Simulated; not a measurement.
**HfGe2As4 bilayer (AA') in a perpendicular field**

Aim: how the HfGe2As4 bilayer (AA') screens a field along its normal, and what the field does to its bands. A positive field points along +c.

Main program and level: unnamed code; plane-wave DFT, r2SCAN-D4, built-in PAW.

**1. The starting structure**

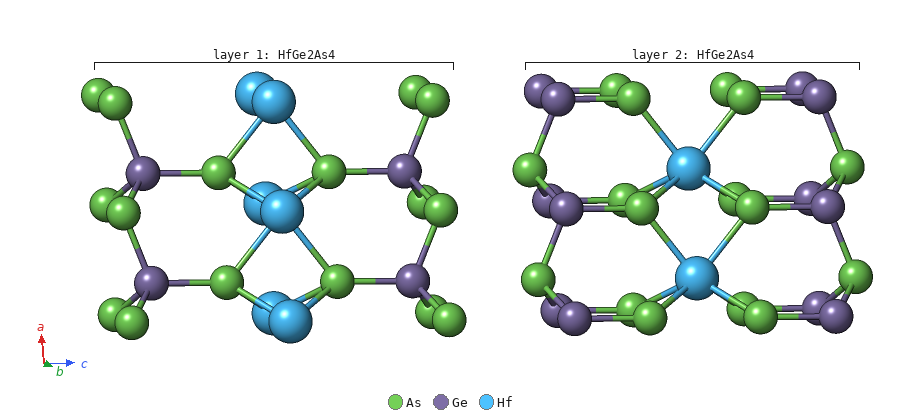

The starting structure, seen from the side, with the c axis across the page (arsenic green, germanium purple, hafnium blue). 2×1×1 cells are drawn. Bonds to atoms that aren't drawn are left out. Some periodic images of atoms are drawn too.

The cell holds 14 atoms: 8 As, 4 Ge and 2 Hf. Its edges and angles: a = 3.730 Å, b = 3.730 Å, c = 76.041 Å, α = 90.0°, β = 90.0°, γ = 120.0°. Regions: layer 1: HfGe2As4, 7 atoms (4 As, 2 Ge and 1 Hf); layer 2: HfGe2As4, 7 atoms (4 As, 2 Ge and 1 Hf). Vacuum lies along c.

**2. Relaxation**

The starting cell is a guess, so the in-plane lattice and the atoms are relaxed first, with the slab cut off from its images along the normal.

input.yaml

```yaml
crystal:
  lattice:
    - [3.73, 0.0, 0.0]
    - [-1.865, 3.2302747561, 0.0]
    - [0.0, 0.0, 76.0406851175]
  atoms:
    - { symbol: As, position: [0.0, 0.0, 0.3517853628] }
    - { symbol: Ge, position: [0.3333333333, 0.6666666667, 0.3631345326] }
    - { symbol: As, position: [0.3333333333, 0.6666666667, 0.3936445155] }
    - { symbol: Hf, position: [0.0, 0.0, 0.4160295404] }
    - { symbol: As, position: [0.3333333333, 0.6666666667, 0.4384145653] }
    - { symbol: Ge, position: [0.3333333333, 0.6666666667, 0.4689245482] }
    - { symbol: As, position: [0.0, 0.0, 0.480273718] }
    - { symbol: As, position: [0.3333333333, 0.6666666667, 0.519726282] }
    - { symbol: Ge, position: [0.0, 0.0, 0.5310754518] }
    - { symbol: As, position: [0.0, 0.0, 0.5615854347] }
    - { symbol: Hf, position: [0.3333333333, 0.6666666667, 0.5839704596] }
    - { symbol: As, position: [0.0, 0.0, 0.6063554845] }
    - { symbol: Ge, position: [0.0, 0.0, 0.6368654674] }
    - { symbol: As, position: [0.3333333333, 0.6666666667, 0.6482146372] }
  periodic: [true, true, false]
kpoints:
  mp_grid: { grid: [12, 12, 1] }
hamiltonian:
  xc: r2scan
  dispersion: d4
scf:
  occupations: { method: fermi_dirac, width: 0.05 }
  convergence: { dr2_threshold: 1.0e-09 }
relax:
  f_tol: 0.004
  max_steps: 90
  cell: {}
output:
  write_potential: true
  write_density: true
  volumetric_format: npy
```

The run is started by

```
> dft run input.yaml --threads 4 --pin off --max-ram 12288MiB --backend cpu --events-out ev --progress --plain --runs-dir out
```

Numbers of over 12 decimals in the logs are rounded to 6 here.

The program printed:

```text
Warning: relax.cell: scf.convergence.dr2_threshold = 1e-9 eV is looser than the 1.32213149528e-10 eV advised for a relaxation that steers and ends on the stress (1e-10 eV for each atom of the cell: 14, times the square of relax.cell.stress_2d_tol = 0.05 N/m over 32.5 Å (the atoms' height at the walk's start and 5 Å past either face), 1.537e-2 GPa, over a crystal's default 0.05). What an SCF threshold leaves in a stress goes as its square root, and in the free energy as the threshold itself, and one threshold admits the most on a small cell: [figures from the program's tests cut] Set scf.convergence.dr2_threshold to 1.32213149528e-10 eV or tighter. [rest of the remark cut]
Engine: dft, aarch64-unknown-linux-gnu
Pseudopotentials: kind: paw
Pseudopotential: As, paw, valence charge 15, recommended cutoff 500 eV (meta_gga), As.paw
Pseudopotential: Ge, paw, valence charge 14, recommended cutoff 500 eV (meta_gga), Ge.paw
Pseudopotential: Hf, paw, valence charge 26, recommended cutoff 500 eV (meta_gga), Hf.paw
Functional definition: r2SCAN
  parameter k0 = 0.174
  parameter k1 = 0.065
  parameter a1 = 4.9479
  exchange = r2scan_x(k0 = k0, k1 = k1, a1 = a1)
  correlation = r2scan_c
Crystal: 14 atoms, lattice volume = 916.208 Å³
Basis set: ecut = 500 eV, 23221 PW (Γ), exchange–correlation on 120×120×2304 points (64 copies of the dense FFT grid, shifted against one another)
Bands: 137, of which v1, the nominal top of the filled ones, is band 114 counted from 1 (113 counted from 0)
Symmetry: 12 space group operations
Space group: P-3m1 (ITA 164), of the structure as read, at distance tolerance 9.7e-5 Å
k-points: 19 of 144
Non-local potential: As, projectors of the file, l = 0: 2, l = 1: 2, l = 2: 3, l = 3: 1
Non-local potential: Ge, projectors of the file, l = 0: 2, l = 1: 2, l = 2: 3, l = 3: 1
Non-local potential: Hf, projectors of the file, l = 0: 3, l = 1: 2, l = 2: 2, l = 3: 3
PAW form: soft (Blöchl's): semilocal exchange-correlation on the pseudo side does not see the compensation charge
PAW frozen core: As, regenerated for the run's functional (the file was generated under x = pbe(κ = 0.804, μ = 0.219515), c = pbe(β = 0.066725))
PAW frozen core: Ge, regenerated for the run's functional (the file was generated under x = pbe(κ = 0.804, μ = 0.219515), c = pbe(β = 0.066725))
PAW frozen core: Hf, regenerated for the run's functional (the file was generated under x = pbe(κ = 0.804, μ = 0.219515), c = pbe(β = 0.066725))
PAW one-centre angular grid: As, 590 points (default); XC on 160 Gauss nodes
PAW one-centre angular grid: Ge, 590 points (default); XC on 160 Gauss nodes
PAW one-centre angular grid: Hf, 974 points (default); XC on 160 Gauss nodes
Initial density: superposition of atomic densities (neutral atoms: chi_scale 0, normalization atom), corrected by the library's trained network
Initial wavefunctions: pseudopotential atomic-orbital guess
Functional: x = r2scan, c = r2scan; τ floored in thin density (d = 2e-4 eV/Å³)
SCF iter   1: F=—  HF=-87597.451307 eV  |F-HF|=—  |Δ(HF+E_count)|=         —  Δρ=4.51e-3  dr2=2.73e-1  dr2_τ=1.10e-1  ethr=1.77e-3  ⟨swp⟩=9.7  Hψ=13234  notcnv=0  defer=135
preconditioner: auto → LDOS  [metal: Δε(μ)=0.011 eV  Ē_g=11.637 eV  σ=0.050 eV  W_gap=0.05  n_scr=190 (ndim 8)  ℏωp=11.8 eV  f_vac=0.660  D(μ)=2.29/eV (n_scr^D=16)  β→1.0]
SCF iter   2: F=—  HF=-87597.648721 eV  |F-HF|=—  |Δ(HF+E_count)|=   1.97e-1  Δρ=3.17e-3  dr2=2.48e-1  dr2_τ=9.14e-3  ethr=1.20e-4  ⟨swp⟩=3.7  Hψ=6480  notcnv=0  defer=268
SCF iter   3: F=—  HF=-87597.528469 eV  |F-HF|=—  |Δ(HF+E_count)|=   1.20e-1  Δρ=1.04e-3  dr2=2.52e-2  dr2_τ=2.50e-3  ethr=1.09e-4  ⟨swp⟩=3.3  Hψ=5229  notcnv=0  defer=268
SCF iter   4: F=—  HF=-87597.519543 eV  |F-HF|=—  |Δ(HF+E_count)|=   8.93e-3  Δρ=3.68e-4  dr2=3.11e-3  dr2_τ=1.11e-4  ethr=1.10e-5  ⟨swp⟩=3.3  Hψ=5889  notcnv=0  defer=268
SCF iter   5: F=—  HF=-87597.518749 eV  |F-HF|=—  |Δ(HF+E_count)|=   7.94e-4  Δρ=1.02e-4  dr2=2.39e-4  dr2_τ=3.32e-6  ethr=1.37e-6  ⟨swp⟩=3.0  Hψ=4992  notcnv=0  defer=266
SCF iter   6: F=—  HF=-87597.518779 eV  |F-HF|=—  |Δ(HF+E_count)|=   3.09e-5  Δρ=4.86e-5  dr2=7.66e-5  dr2_τ=1.61e-6  ethr=1.05e-7  ⟨swp⟩=3.9  Hψ=5570  notcnv=0  defer=266
SCF iter   7: F=—  HF=-87597.518780 eV  |F-HF|=—  |Δ(HF+E_count)|=   1.02e-6  Δρ=1.80e-5  dr2=4.84e-6  dr2_τ=7.70e-8  ethr=3.36e-8  ⟨swp⟩=3.5  Hψ=4467  notcnv=0  defer=266
SCF iter   8: F=—  HF=-87597.519062 eV  |F-HF|=—  |Δ(HF+E_count)|=   2.82e-4  Δρ=7.30e-6  dr2=1.52e-6  dr2_τ=1.37e-8  ethr=2.12e-9  ⟨swp⟩=3.3  Hψ=5692  notcnv=0  defer=266
SCF iter   9: F=—  HF=-87597.519062 eV  |F-HF|=—  |Δ(HF+E_count)|=   1.78e-7  Δρ=2.07e-6  dr2=7.58e-8  dr2_τ=1.10e-9  ethr=6.67e-10  ⟨swp⟩=3.5  Hψ=4420  notcnv=0  defer=266
SCF iter  10: F=—  HF=-87597.519062 eV  |F-HF|=—  |Δ(HF+E_count)|=   4.50e-8  Δρ=8.28e-7  dr2=1.32e-8  dr2_τ=2.32e-10  ethr=3.33e-11  ⟨swp⟩=3.5  Hψ=5063  notcnv=0  defer=266
SCF iter  11: F=-87597.519062 eV  HF=-87597.519062 eV  |F-HF|=8.73e-11  |Δ(HF+E_count)|=   1.14e-8  Δρ=4.14e-7  dr2=9.55e-10  dr2_τ=3.78e-11  ethr=1.00e-12  ⟨swp⟩=9.8  Hψ=20852  notcnv=0
SCF 1 converged in 11 iterations: F = -87597.519062 eV  dr2 = 9.55e-10
  greatest PAW one-centre occupation: 0.999 electrons in one spin orbital (limit 2), on the As atom at site 7 (counted from 0), in its partial waves of l = 2
relax step   1: F+E_penalty+E_count = -87597.51906232 eV  Δ(F+E_penalty+E_count) = +0.000e0 eV  max|allowed force component| = 2.613e0 eV/Å  Δτ_max = 0.0000 Å  P = +16.583 N/m  Ω = 916.208 Å³  fix = [c, alpha, beta]  reactions: c +0.000 N/m  (11 SCF iters, accepted)
Crystal: 14 atoms, lattice volume = 922.233 Å³
Basis set: ecut = 500 eV, 23293 PW (Γ), exchange–correlation on 120×120×2304 points (64 copies of the dense FFT grid, shifted against one another)
Initial density: handed on by an earlier stage of this run
Initial wavefunctions: those handed on with the density
iter 1 solved again at ethr=4.13e-4 eV; its pass at ethr=3.10e-3 eV (dr2=9.42e-1 eV) is discarded
SCF iter   1: F=—  HF=-87599.089418 eV  |F-HF|=—  |Δ(HF+E_count)|=         —  Δρ=7.44e-3  dr2=9.44e-1  dr2_τ=5.39e-1  ethr=4.13e-4  ⟨swp⟩=5.9  Hψ=12606  notcnv=0  defer=2
preconditioner: auto → LDOS  [metal: Δε(μ)=0.116 eV  Ē_g=11.358 eV  σ=0.050 eV  W_gap=0.50  n_scr=190 (ndim 8)  ℏωp=11.7 eV  f_vac=0.657  D(μ)=1.78/eV (n_scr^D=14)  β→1.0]
SCF iter   2: F=—  HF=-87599.741727 eV  |F-HF|=—  |Δ(HF+E_count)|=   6.52e-1  Δρ=5.66e-3  dr2=1.16e0  dr2_τ=3.33e-2  ethr=4.13e-4  ⟨swp⟩=7.0  Hψ=6707  notcnv=0  defer=34
[...]
SCF iter   2: F=—  HF=-87599.777050 eV  |F-HF|=—  |Δ(HF+E_count)|=   5.99e-4  Δρ=1.24e-5  dr2=7.83e-7  dr2_τ=6.82e-8  ethr=6.68e-10  ⟨swp⟩=5.4  Hψ=8247  notcnv=0
SCF iter   3: F=—  HF=-87599.777029 eV  |F-HF|=—  |Δ(HF+E_count)|=   2.13e-5  Δρ=4.96e-6  dr2=3.67e-7  dr2_τ=3.42e-8  ethr=3.43e-10  ⟨swp⟩=3.4  Hψ=5793  notcnv=0
SCF iter   4: F=—  HF=-87599.777048 eV  |F-HF|=—  |Δ(HF+E_count)|=   1.97e-5  Δρ=2.00e-6  dr2=4.02e-7  dr2_τ=3.30e-9  ethr=1.61e-10  ⟨swp⟩=3.7  Hψ=6057  notcnv=0
SCF iter   5: F=—  HF=-87599.777050 eV  |F-HF|=—  |Δ(HF+E_count)|=   2.24e-6  Δρ=7.47e-7  dr2=1.93e-8  dr2_τ=6.82e-10  ethr=1.61e-10  ⟨swp⟩=2.9  Hψ=3512  notcnv=0
SCF iter   6: F=—  HF=-87599.777051 eV  |F-HF|=—  |Δ(HF+E_count)|=   1.42e-7  Δρ=3.46e-7  dr2=7.45e-9  dr2_τ=7.72e-11  ethr=8.45e-12  ⟨swp⟩=4.1  Hψ=6791  notcnv=0
iter 7 met the thresholds in force, and the SCF goes on: an eigenvalue changes by 1.29 meV, over its tolerance of 1.18 meV (output.eigenvalues, Limitations)
SCF iter   7: F=-87599.777051 eV  HF=-87599.777051 eV  |F-HF|=3.61e-9  |Δ(HF+E_count)|=   5.06e-9  Δρ=1.96e-7  dr2=6.03e-10  dr2_τ=3.12e-11  ethr=1.00e-12  ⟨swp⟩=14.2  Hψ=21451  notcnv=0
iter 8 met the thresholds in force, and the SCF goes on: an eigenvalue changes by 1.25 meV, over its tolerance of 1.04 meV (output.eigenvalues, Limitations)
SCF iter   8: F=-87599.777051 eV  HF=-87599.777051 eV  |F-HF|=4.80e-10  |Δ(HF+E_count)|=  1.46e-11  Δρ=1.01e-7  dr2=1.41e-10  dr2_τ=7.58e-12  ethr=1.00e-12  ⟨swp⟩=7.3  Hψ=14358  notcnv=0
Mixer restart at iter 8: flushing history
SCF iter   9: F=-87599.777051 eV  HF=-87599.777051 eV  |F-HF|=6.53e-9  |Δ(HF+E_count)|=  7.42e-10  Δρ=1.48e-7  dr2=3.88e-9  dr2_τ=5.30e-12  ethr=1.00e-12  ⟨swp⟩=2.0  Hψ=3004  notcnv=0  κ⁻¹=1.0e0(r=1)
SCF iter  10: F=-87599.777051 eV  HF=-87599.777051 eV  |F-HF|=2.55e-9  |Δ(HF+E_count)|=   1.56e-9  Δρ=8.95e-8  dr2=3.23e-9  dr2_τ=1.53e-12  ethr=1.00e-12  ⟨swp⟩=2.1  Hψ=2861  notcnv=0  κ⁻¹=5.4e-2(r=2)
SCF iter  11: F=-87599.777051 eV  HF=-87599.777051 eV  |F-HF|=4.66e-10  |Δ(HF+E_count)|=  7.13e-10  Δρ=2.92e-8  dr2=9.32e-11  dr2_τ=5.03e-13  ethr=1.00e-12  ⟨swp⟩=9.7  Hψ=16268  notcnv=0
SCF 10 converged in 11 iterations: F = -87599.777051 eV  dr2 = 9.32e-11
relax step  10: F+E_penalty+E_count = -87599.77705059 eV  Δ(F+E_penalty+E_count) = -3.104e-3 eV  max|allowed force component| = 5.450e-4 eV/Å  Δτ_max = 0.0000 Å  P = +0.018 N/m  Ω = 965.683 Å³  fix = [c, alpha, beta]  reactions: c +0.000 N/m  stress off target by 1.84e-2 N/m on what of the cell is left free  SCF on the basis re-selected at this cell (its energy is not comparable with the rows above)  (11 SCF iters)
basis re-selected at this cell: Δ(F+E_penalty+E_count) = -3.104e-3 eV, ΔP = +0.018 N/m vs the last step (what re-selecting the basis moved, of the pressure what is left beyond the Pulay correction that the steps carried, after the strain that the cell walked since its last selection, with what the two solves' SCF thresholds leave and, on support functions, any second-order correction that the steps lacked; it is no m [...]
WARN: The output density's exchange-correlation potential varies sharply where the density is thin. Do not read a vacuum level from v_tot or v_xc, or from such a field of the output density. On a cell that repeats whose density bears no net charge and no dipole along the vacuum's axis use v_es (v_loc + v_h of the components); under efield.dipole_correction with no amplitude use v_es + v_field, which holds any externa [...]
SCF converged after 11 iterations
an eigenvalue changed by more than its tolerance at an iteration that met the thresholds in force, so the SCF went on 2 times, its first undamped step at iteration 8: the last check found none over its tolerance
Free energy (F): -87599.777051 eV
Harris-Foulkes:  -87599.777051 eV  (|F-HF|=4.66e-10)
Internal energy: -87599.773351 eV  (E = F + TS)
E sigma→0 (E₀):  -87599.775201 eV
Entropy (-TS):   -0.003700 eV (-0.264 meV/atom)
Fermi energy:    -5.199568 eV
--- Per-component energies (eV) ---
  E_band       = -6384.064585
  E_kinetic    = 2114.313503
  E_local      = -3912987.274880  (includes V_loc(G=0)·N_el)
  E_nonlocal   = -6178.410682
  E_hartree    = 1954406.968683
  E_xc         = -1436.251662
  E_vxc        = -1532.407481  (∫ρ·V_xc dr)
  E_paw        = -36819.880831  (= ΣΔE_a)
  E_vpaw       = 3306.289397  (= ΣTr[D̂ρ^β])
  E_aug_tail   = 0.000007  (compensation charges beyond the density's cutoff)
  E_vtau       = 79.502699  (kinetic-family band-sum trace: ∫τ·v_τ [+ j·A + Jᵃ·Aᵃ] dr)
  E_ewald      = 1913317.629944
  E_disp       = -1.508153  (pairwise vdW)
  E_core_change = -15.359281  (= ΣΔE_core)
  E_smearing   = -0.003700  (= −TS)
  E_closure    = 0.000000  (closes the sum)
  Σ components = -87599.777051   (vs F -87599.777051, Δ=0.00e0)
--- Forces (eV/Å), atoms counted from 1 ---
  atom   1  As     0.00000000    -0.00000000    -0.00018437
  atom   2  Ge    -0.00000000    -0.00000000     0.00031665
  atom   3  As    -0.00000000    -0.00000000    -0.00012286
  atom   4  Hf    -0.00000000    -0.00000000    -0.00004649
  atom   5  As     0.00000000    -0.00000000     0.00036730
  atom   6  Ge     0.00000000    -0.00000000    -0.00054502
  atom   7  As     0.00000000     0.00000000     0.00005414
  atom   8  As    -0.00000000     0.00000000    -0.00005414
  atom   9  Ge     0.00000000     0.00000000     0.00054502
  atom  10  As     0.00000000     0.00000000    -0.00036730
  atom  11  Hf    -0.00000000     0.00000000     0.00004649
  atom  12  As    -0.00000000     0.00000000     0.00012286
  atom  13  Ge     0.00000000     0.00000000    -0.00031665
  atom  14  As     0.00000000     0.00000000     0.00018437
  max |Σ_I F_I| component: 4.39e-17 eV/Å
--- 2D stress c σ (N/m, compression-positive) ---
        0.018436       0.000000       0.000000
       -0.000000       0.018436       0.000000
        0.000000       0.000000       0.000000
  P = ½ c Tr σ = 0.0184 N/m
--- Band table (eV; the first three rows and the last of 19) ---
  k-point 0: bands = [... 110 lower, -5.2991, -5.2991, -5.2843, -5.2843, -4.5981, -4.1455, -3.9535, -3.6047, ... 19 higher]
  k-point 1: bands = [... 110 lower, -5.4850, -5.4722, -5.4293, -5.4138, -4.2022, -3.8831, -3.3107, -3.1754, ... 19 higher]
  k-point 2: bands = [... 110 lower, -5.9094, -5.7426, -5.7265, -5.6786, -4.1583, -4.0987, -3.1376, -3.0005, ... 19 higher]
  k-point 18: bands = [... 110 lower, -6.8138, -6.8138, -5.9491, -5.9491, -3.6374, -3.5826, -3.5070, -3.5070, ... 19 higher]
  the weakly bound empty levels are not read free of the cell's end (no_gap_told)
--- Relaxed structure (9 steps of the walk, 8 accepted, 1 SCFs on fresh bases) ---
  F+E_penalty+E_count = -87599.77705059 eV   max|allowed force component| = 5.450e-4 eV/Å   (the final SCF, on the basis selected at the relaxed cell)
  cell:  # Å, volume = 965.6825 Å³
    - [3.829384, 0, 0]
    - [-1.914692, 3.316343, 0]
    - [0, 0, 76.0406851175]
  atoms:
    - { symbol: As, position: [9.251858539620057e-18, -5.0885221963063356e-17, 0.346955] }
    - { symbol: Ge, position: [0.333333, 0.666667, 0.361338] }
    - { symbol: As, position: [0.333333, 0.666667, 0.393035] }
    - { symbol: Hf, position: [9.251858539620079e-18, -5.088522196306334e-17, 0.412986] }
    - { symbol: As, position: [0.333333, 0.666667, 0.432904] }
    - { symbol: Ge, position: [0.333333, 0.666667, 0.464597] }
    - { symbol: As, position: [9.251858539620057e-18, -5.0885221963063356e-17, 0.478967] }
    - { symbol: As, position: [0.333333, 0.666667, 0.521033] }
    - { symbol: Ge, position: [9.251858539620002e-18, -5.088522196306344e-17, 0.535403] }
    - { symbol: As, position: [9.251858539620008e-18, -5.088522196306344e-17, 0.567096] }
    - { symbol: Hf, position: [0.333333, 0.666667, 0.587014] }
    - { symbol: As, position: [9.251858539620002e-18, -5.088522196306344e-17, 0.606965] }
    - { symbol: Ge, position: [9.251858539620011e-18, -5.088522196306345e-17, 0.638662] }
    - { symbol: As, position: [0.333333, 0.666667, 0.653045] }
```

It took 23 min on 4 threads of Arm Neoverse V1, shared host; peak memory 6.9 GiB; 1.5 h of CPU time.

Step by step:

```csv
step,energy less that of the first step (eV),largest force component (eV/Å),volume (Å³)
1,0.0000,2.6134,916.21
2,-1.9633,0.3783,922.23
3,-2.1999,0.4141,966.76
4,-2.2513,0.0661,967.68
5,-2.2540,0.0164,966.65
6,-2.2548,0.0107,965.57
7,-2.2533,0.1069,965.96
8,-2.2549,0.0006,965.76
9,-2.2549,0.0005,965.68
10*,-2.2580,0.0005,965.68
```

Relaxation steps marked * repeat the geometry before them on a plane-wave basis chosen anew for their cell, so energy and pressure can jump there. Relaxation step 7 was tried and not accepted.

Forces are held to the 12 operations that the run works with; a distortion that breaks them can't arise in this run.

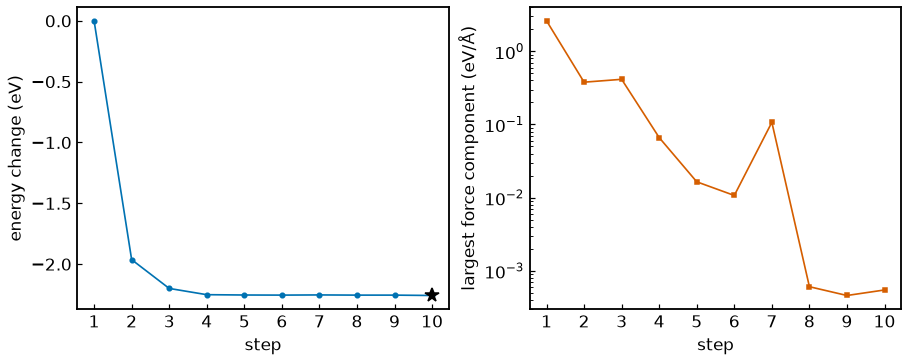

Energy and largest force along the relaxation. Stars mark steps on a basis chosen anew.

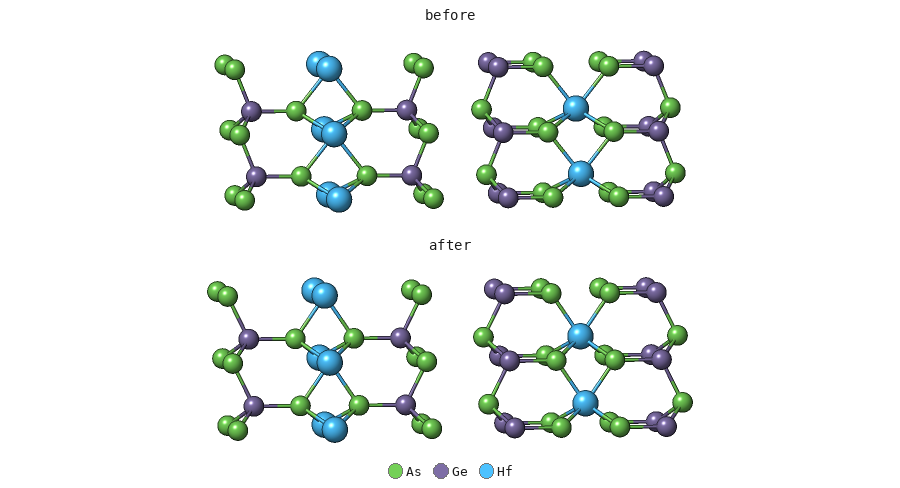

The structure before and after the relaxation, drawn at the same scale. Bonds to atoms that aren't drawn are left out.

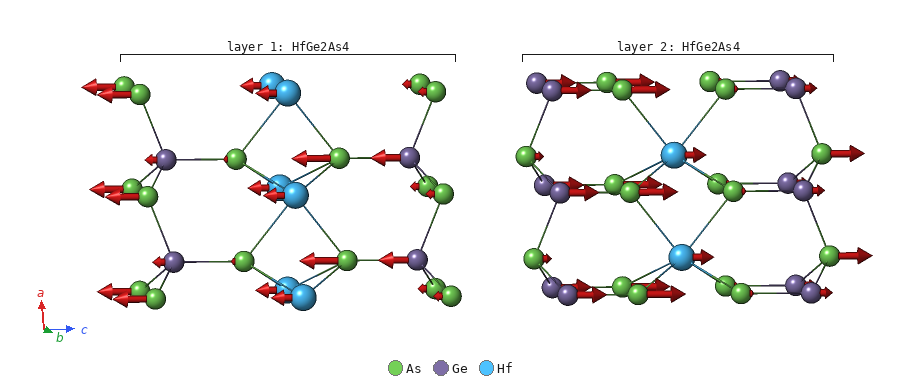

Displacements in the relaxation, exaggerated, measured against the changing cell; the longest in the cell stands for 0.42 Å. Bonds to atoms that aren't drawn are left out. 2×1×1 cells are drawn. Some periodic images of atoms are drawn too.

```csv
cell as run,before,after,change
a (Å),3.730,3.829,+2.7 %
b (Å),3.730,3.829,+2.7 %
```

The atoms that moved most (Å, along periodic axes as changes of fractional coordinates times the final cell, across vacuum about the mean position):

```csv
atom,dx,dy,dz,length
As5,0.000,0.000,-0.419,0.419
As10,0.000,0.000,0.419,0.419
As1,0.000,0.000,-0.367,0.367
As14,0.000,0.000,0.367,0.367
Ge9,0.000,0.000,0.329,0.329
Ge6,0.000,0.000,-0.329,0.329
Hf11,0.000,0.000,0.231,0.231
Hf4,0.000,0.000,-0.231,0.231
```

Numbers from this step:

```yaml
energy_at_zero_smearing: -87599.7752 eV
```

The lattice constant a goes from 3.730 to 3.829 Å.

(Part 1 of 3 ends here.)

[Logs are printed without paths, hosts, clocks, repeated set-up lines and the standing remarks that a program may print on its own settings, such as how far it seeks lower states.]

[Hosts, paths, dates, database ids (printed as entryN), source tags and the programs' standing remarks are cut or masked in the printed files.]

[Maps of the electrostatic potential energy from the program leave out the sawtooth potential of an applied field or a dipole correction, so their vacuum need not be flat; planar profiles and work functions include it.]
